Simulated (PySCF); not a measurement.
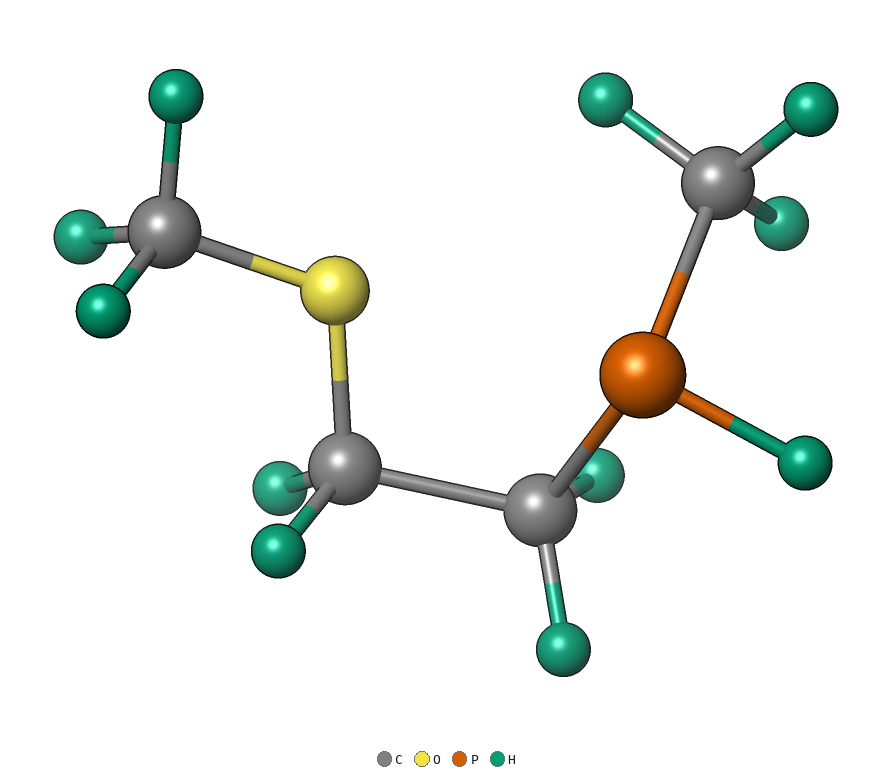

The picture shows a molecular structure as a ball-and-stick model. Every bond is drawn as one stick, whatever its order.

The geometry was computed by an optimisation with GFN2-xTB. No frequency run is at hand to confirm it as a minimum.

Identify the structure.

It has 17 atoms: 4 carbon, 11 hydrogen, 1 oxygen and 1 phosphorus (C₄H₁₁OP). SMILES: `COCCPC`. It has no ring. Among its groups: ether. The point group is C1. Coordination: 4 C tetrahedral; 1 O bent; 1 P trigonal pyramidal.

Time and hardware: the TDDFT PBE0/def2-SVPD run behind this (17 atoms in its input) took 88 s on one thread (processor not recorded).
